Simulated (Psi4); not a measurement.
## Single-point calculation, with input and output: O₃

O₃, multiplicity 3, computed with wB97M-V/def2-TZVPP, UKS (Psi4 1.11).

The geometry is that of the parent species in another charge or spin state. The geometry comes from this level: PBE0-D4/def2-TZVP.

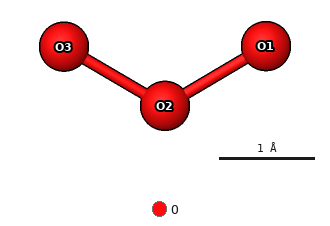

The structure (ball-and-stick view, seen at a tilt; atoms are numbered from 1 in the order of the input).

Key numbers:

| quantity | value |
| --- | --- |
| outcome | converged |
| total energy | −225.397872 hartree |
| basis functions | 93 |
| ⟨S²⟩ | 2.012 |
| dipole moment | 0.50 D |
| hardware | 1 thread of AMD EPYC (Zen 3), 128 GiB of memory available, shared host |
| wall time | 78 s |
| peak memory | 0.9 GiB |

Input file (input.inp):
```
memory 1600 MB

molecule molecule1 {
  0 3
  O
  O 1 1.237951
  O 2 1.237944 1 118.38229
  symmetry c1
}

set {
  reference uks
  puream true
  e_convergence 1e-09
  d_convergence 1e-08
  scf_type pk
  dft_radial_points 99
  dft_spherical_points 590
  maxiter 100
}

e_tot, wfn = energy("wb97m-v/def2-TZVPP", return_wfn=True)
print_variables()
```

Launched with:
```bash
psi4 input.inp input.out -n 1
```

Output:
```
Psi4 1.11 release

   => Loading Basis Set <=

    Name: DEF2-TZVPP
    Role: ORBITAL
    Keyword: BASIS

         ---------------------------------------------------------
                                   SCF
                              UKS Reference
                        1 Threads,   1525 MiB Core
         ---------------------------------------------------------

  ==> Geometry <==

    Molecular point group: c1
    Full point group: Cs

    Geometry (in Angstrom), charge = 0, multiplicity = 3:

       Center              X                  Y                   Z               Mass
    ------------   -----------------  -----------------  -----------------  -----------------
         O           -0.363045872154     1.021453837979     0.000000000000    15.994914619570
         O           -0.363045872154    -0.216497162021     0.000000000000    15.994914619570
         O            0.726091744308    -0.804956675958     0.000000000000    15.994914619570

  Running in c1 symmetry.

  Rotational constants: A =      3.93245  B =      0.46614  C =      0.41674 [cm^-1]
  Rotational constants: A = 117891.98798  B =  13974.46158  C =  12493.52707 [MHz]
  Nuclear repulsion =   70.641652559742099

  Charge       = 0
  Multiplicity = 3
  Electrons    = 24
  Nalpha       = 13
  Nbeta        = 11

  ==> Algorithm <==

  SCF Algorithm Type is PK.
  DIIS enabled.
  MOM disabled.
  Fractional occupation disabled.
  Guess Type is SAD.
  Energy threshold   = 1.00e-09
  Density threshold  = 1.00e-08
  Integral threshold = 1.00e-12

  ==> Primary Basis <==

  Basis Set: DEF2-TZVPP
    Blend: DEF2-TZVPP
    Number of shells: 33
    Number of basis functions: 93
    Number of Cartesian functions: 108
    Spherical Harmonics?: true
    Max angular momentum: 3

  ==> DFT Potential <==

   => LibXC <=

    Version 7.1.2

   => Composite Functional: WB97M-V <=

    wB97M-V Hyb-GGA Exchange-Correlation Functional

    Deriv               =              1
    GGA                 =           TRUE
    Meta                =           TRUE

    Exchange Hybrid     =           TRUE
    MP2 Hybrid          =          FALSE

   => Exchange-Correlation Functionals <=

    1.0000   wB97M-V exchange-correlation functional

   => Exact (HF) Exchange <=

    0.8500            HF,LR [omega = 0.3000]
    0.1500               HF

   => LibXC Density Thresholds  <==

    XC_HYB_MGGA_XC_WB97M_V:  1.00E-13

   => VV10 Non-Local Parameters <=

    VV10 B              =     6.0000E+00
    VV10 C              =     1.0000E-02

   => Molecular Quadrature <=

    Radial Scheme          =       TREUTLER
    Pruning Scheme         =           NONE
    Nuclear Scheme         =       TREUTLER

    Blocking Scheme        =         OCTREE
    BS radius alpha        =              1
    Pruning alpha          =              1
    Radial Points          =             99
    Spherical Points       =            590
    Total Points           =         166319
    Total Blocks           =           1286
    Max Points             =            256
    Max Functions          =             91
    Weights Tolerance      =       1.00E-15

  ==> Integral Setup <==

  Using in-core PK algorithm.
   Calculation information:
      Number of atoms:                   3
      Number of AO shells:              33
      Number of primitives:             60
      Number of atomic orbitals:       108
      Number of basis functions:        93

      Integral cutoff                 1.00e-12
      Number of threads:                 1

  Performing in-core PK
  Using 28665018 doubles for integral storage.
  We computed 151366 shell quartets total.
  Whereas there are 157641 unique shell quartets.

  Computing range-separated integrals for PK
  We computed 151366 wK shell quartets total.
  Whereas there are 157641 wK unique shell quartets.

  ==> DiskJK: Disk-Based J/K Matrices <==

    J tasked:                  Yes
    K tasked:                  Yes
    wK tasked:                 Yes
    Omega:               3.000E-01
    Memory [MiB]:              570
    Schwarz Cutoff:          1E-12

  Cached 50.0% of DFT collocation blocks in 0.467 [GiB].

  Minimum eigenvalue in the overlap matrix is 2.1423816926E-03.
  Reciprocal condition number of the overlap matrix is 4.1417272070E-04.
    Using symmetric orthogonalization.

  ==> Pre-Iterations <==

  SCF Guess: Superposition of Atomic Densities via on-the-fly atomic UHF (no occupation information).

   -------------------------
    Irrep   Nso     Nmo
   -------------------------
     A         93      93
   -------------------------
    Total      93      93
   -------------------------

  ==> Iterations <==

                        Total Energy        Delta E     RMS |[F,P]|

   @UKS iter SAD:  -225.05013169527217   -2.25050e+02   0.00000e+00
   @UKS iter   1:  -225.27498640671669   -2.24855e-01   6.37738e-03 DIIS/ADIIS
   @UKS iter   2:  -225.20671772866504    6.82687e-02   8.71391e-03 DIIS/ADIIS
   @UKS iter   3:  -225.39678008654798   -1.90062e-01   4.86752e-04 DIIS/ADIIS
   @UKS iter   4:  -225.39765162467529   -8.71538e-04   1.59922e-04 DIIS/ADIIS
   @UKS iter   5:  -225.39784096071409   -1.89336e-04   4.04488e-05 DIIS
   @UKS iter   6:  -225.39786743047259   -2.64698e-05   1.79429e-05 DIIS
   @UKS iter   7:  -225.39787145944942   -4.02898e-06   6.60811e-06 DIIS
   @UKS iter   8:  -225.39787197720008   -5.17751e-07   3.72592e-06 DIIS
   @UKS iter   9:  -225.39787203027191   -5.30718e-08   2.40511e-06 DIIS
   @UKS iter  10:  -225.39787205710823   -2.68363e-08   3.88339e-07 DIIS
   @UKS iter  11:  -225.39787205916133   -2.05310e-09   7.67082e-08 DIIS
   @UKS iter  12:  -225.39787205925063   -8.93010e-11   2.13116e-08 DIIS
   @UKS iter  13:  -225.39787205925569   -5.05906e-12   4.07710e-09 DIIS
  Energy and wave function converged.

  ==> Post-Iterations <==

   Electrons on quadrature grid:
      Nalpha   =   12.9999999050 ; deviation = -9.495e-08
      Nbeta    =   10.9999999635 ; deviation = -3.645e-08
      Ntotal   =   23.9999998686 ; deviation = -1.314e-07

   @Spin Contamination Metric:   1.213879772E-02
   @S^2 Expected:                2.000000000E+00
   @S^2 Observed:                2.012138798E+00
   @S   Expected:                1.000000000E+00
   @S   Observed:                1.000000000E+00

    Orbital Energies [Eh]
    ---------------------

    Alpha Occupied:

       1A    -19.610749     2A    -19.458603     3A    -19.458595
       4A     -1.528831     5A     -1.260410     6A     -0.931335
       7A     -0.753110     8A     -0.734857     9A     -0.725770
      10A     -0.519270    11A     -0.489324    12A     -0.485165
      13A     -0.390951

    Alpha Virtual:

      14A      0.191512    15A      0.266484    16A      0.370094
      17A      0.433831    18A      0.440632    19A      0.461898
      20A      0.507895    21A      0.515159    22A      0.542487
      23A      0.561730    24A      0.573051    25A      0.624320
      26A      0.785813    27A      0.819571    28A      1.245732
      29A      1.266867    30A      1.277322    31A      1.532147
      32A      1.563519    33A      1.585859    34A      1.610748
      35A      1.826777    36A      1.917152    37A      2.014786
      38A      2.049674    39A      2.072263    40A      2.251931
      41A      2.260308    42A      2.354087    43A      2.451256
      44A      2.531247    45A      2.662553    46A      2.676687
      47A      2.726359    48A      2.832588    49A      2.884258
      50A      2.909071    51A      2.998278    52A      3.078671
      53A      4.195001    54A      4.356328    55A      4.546253
      56A      4.565370    57A      4.622657    58A      4.702927
      59A      4.762831    60A      4.809913    61A      4.999926
      62A      5.150725    63A      5.153076    64A      5.158974
      65A      5.180327    66A      5.280653    67A      5.525343
      68A      5.556269    69A      5.777692    70A      6.034487
      71A      6.142639    72A      6.215945    73A      6.221179
      74A      6.268286    75A      6.347084    76A      6.382138
      77A      6.399510    78A      6.436127    79A      6.466707
      80A      6.478477    81A      6.479714    82A      6.626671
      83A      6.976060    84A      7.149654    85A      7.223178
      86A      7.323128    87A      7.545393    88A      7.652696
      89A      8.495500    90A      8.934881    91A     43.494737
      92A     43.725142    93A     44.262998

    Beta Occupied:

       1A    -19.589978     2A    -19.438461     3A    -19.438403
       4A     -1.491961     5A     -1.217581     6A     -0.861387
       7A     -0.691584     8A     -0.681856     9A     -0.679531
      10A     -0.430914    11A     -0.411735

    Beta Virtual:

      12A     -0.139157    13A     -0.037773    14A      0.220242
      15A      0.301794    16A      0.383521    17A      0.452009
      18A      0.453781    19A      0.476977    20A      0.522697
      21A      0.527804    22A      0.557481    23A      0.568307
      24A      0.589578    25A      0.631928    26A      0.794227
      27A      0.827048    28A      1.268660    29A      1.290928
      30A      1.303108    31A      1.562032    32A      1.598168
      33A      1.613512    34A      1.652577    35A      1.845019
      36A      1.950358    37A      2.042453    38A      2.069036
      39A      2.105515    40A      2.266826    41A      2.293394
      42A      2.398366    43A      2.510400    44A      2.575113
      45A      2.713418    46A      2.720274    47A      2.773056
      48A      2.868024    49A      2.937910    50A      2.939264
      51A      3.024475    52A      3.119723    53A      4.221235
      54A      4.377853    55A      4.583072    56A      4.592181
      57A      4.646181    58A      4.743770    59A      4.802558
      60A      4.845018    61A      5.039647    62A      5.200881
      63A      5.202981    64A      5.214303    65A      5.234869
      66A      5.326887    67A      5.569893    68A      5.598973
      69A      5.817819    70A      6.077577    71A      6.221392
      72A      6.287354    73A      6.289504    74A      6.352848
      75A      6.414294    76A      6.453586    77A      6.458472
      78A      6.472604    79A      6.524820    80A      6.528218
      81A      6.539277    82A      6.682336    83A      7.025246
      84A      7.186401    85A      7.260256    86A      7.354483
      87A      7.577855    88A      7.688453    89A      8.525704
      90A      8.966147    91A     43.513695    92A     43.743571
      93A     44.281712

    Final Occupation by Irrep:
              A
    DOCC [    11 ]
    SOCC [     2 ]
    NA   [    13 ]
    NB   [    11 ]

  @UKS Final Energy:  -225.39787205925569

   => Energetics <=

    Nuclear Repulsion Energy =             70.6416525597420986
    One-Electron Energy =                -449.0527936079573692
    Two-Electron Energy =                 171.6242910539765205
    DFT Exchange-Correlation Energy =     -18.7107585663544214
    Empirical Dispersion Energy =           0.0000000000000000
    VV10 Nonlocal Energy =                  0.0997365013374653
    Total Energy =                       -225.3978720592556897

  UHF NO Occupations:
  HONO-2 :   11  A 1.9963105
  HONO-1 :   12  A 1.0000000
  HONO-0 :   13  A 1.0000000
  LUNO+0 :   14  A 0.0036895
  LUNO+1 :   15  A 0.0008358
  LUNO+2 :   16  A 0.0006800
  LUNO+3 :   17  A 0.0004677

Computation Completed

Properties will be evaluated at   0.000000,   0.000000,   0.000000 [a0]

Properties computed using the SCF density matrix

 Multipole Moments:

 ------------------------------------------------------------------------------------
     Multipole            Electronic (a.u.)      Nuclear  (a.u.)        Total (a.u.)
 ------------------------------------------------------------------------------------

 L = 1.  Multiply by 2.5417464519 to convert [e a0] to [Debye]
 Dipole X            :         -0.1694196            0.0000000           -0.1694196
 Dipole Y            :         -0.1010498            0.0000000           -0.1010498
 Dipole Z            :         -0.0000000            0.0000000           -0.0000000
 Magnitude           :                                                    0.1972665

 ------------------------------------------------------------------------------------

	total time  =         75 seconds =       1.25 minutes

  Variable Map:
  ----------------------------------------------------------------------------
  "CURRENT ENERGY"              =>    -225.397872059256
  "CURRENT REFERENCE ENERGY"    =>    -225.397872059256
  "DD SOLVATION ENERGY"         =>       0.000000000000
  "DFT FUNCTIONAL TOTAL ENERGY" =>    -225.397872059256
  "DFT TOTAL ENERGY"            =>    -225.397872059256
  "DFT VV10 ENERGY"             =>       0.099736501337
  "DFT XC ENERGY"               =>     -18.710758566354
  "GRID ELECTRONS ALPHA"        =>      12.999999905050
  "GRID ELECTRONS BETA"         =>      10.999999963545
  "GRID ELECTRONS TOTAL"        =>      23.999999868595
  "NUCLEAR REPULSION ENERGY"    =>      70.641652559742
  "ONE-ELECTRON ENERGY"         =>    -449.052793607957
  "PCM POLARIZATION ENERGY"     =>       0.000000000000
  "PE ENERGY"                   =>       0.000000000000
  "SCF ITERATION ENERGY"        =>    -225.397872059256
  "SCF ITERATIONS"              =>      13.000000000000
  "SCF TOTAL ENERGY"            =>    -225.397872059256
  "TWO-ELECTRON ENERGY"         =>     171.624291053977
  "XC GRID RADIAL POINTS"       =>      99.000000000000
  "XC GRID SPHERICAL POINTS"    =>     590.000000000000
  "XC GRID TOTAL POINTS"        =>  166319.000000000000

  Array Variable Map:
  ----------------------------------------------------------------------------
  "CURRENT DIPOLE"              =>      -0.169419629023 ... -0.000000000000 1 by 3
  "SCF DIPOLE"                  =>      -0.169419629023 ... -0.000000000000 1 by 3
  "SCF TOTAL ENERGIES"          =>    -225.050131695272 ... -225.397872059256 1 by 14

    Psi4 run time: 0:01:15.43
```
